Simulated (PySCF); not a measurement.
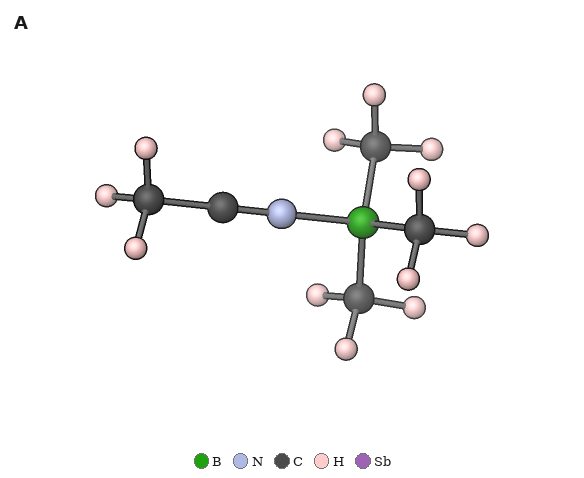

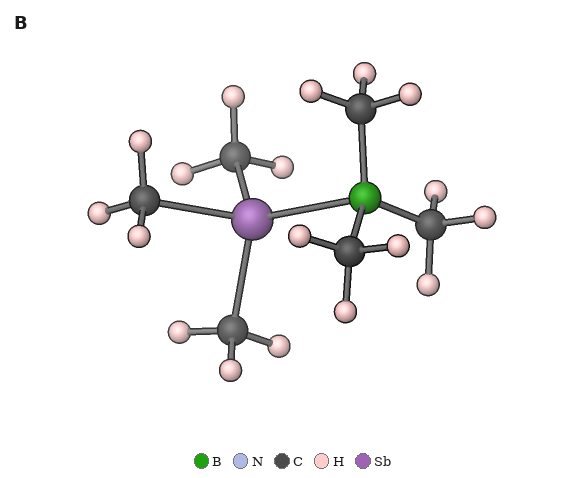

Two related species, optimised with PBE0-D3(BJ)/def2-SVP; properties computed with PySCF 2.14.0. Both: charge 0, singlet.

> What are A and B?

A is B(NCMe)Me3, B is B(SbMe3)Me3.

Compare them. With ωB97X-D/def2-SVPD: dipole moment (D), HOMO–LUMO gap (eV), HOMO energy (Kohn–Sham orbital) (eV), lowest vertical singlet excitation (eV), mean static polarisability (bohr³). With PBE0-D3(BJ)/def2-SVP: mean B–C length (Å).

```
                               quantity      A      B
                      dipole moment (D)   7.37   3.59
                     HOMO–LUMO gap (eV)  10.33  10.13
   HOMO energy (Kohn–Sham orbital) (eV)  −8.99  −8.34
lowest vertical singlet excitation (eV)   5.95   6.22
     mean static polarisability (bohr³)   89.4  137.6
                    mean B–C length (Å)  1.626  1.611
```

Each is one conformer, and no frequency run is at hand to confirm it as a minimum.

Wall time of the runs with 19 to 26 atoms in the input: TDDFT wB97X-D/def2-SVPD (2 runs), 55 s to 4.8 min each; PBE0-D3(BJ)/def2-SVP geometry optimisation (2 runs), 76 s to 7.2 min each. They ran on one thread of Arm Neoverse N1 or Arm Neoverse V2. This isn't a like-for-like benchmark. The hosts were shared, so the times are rough.
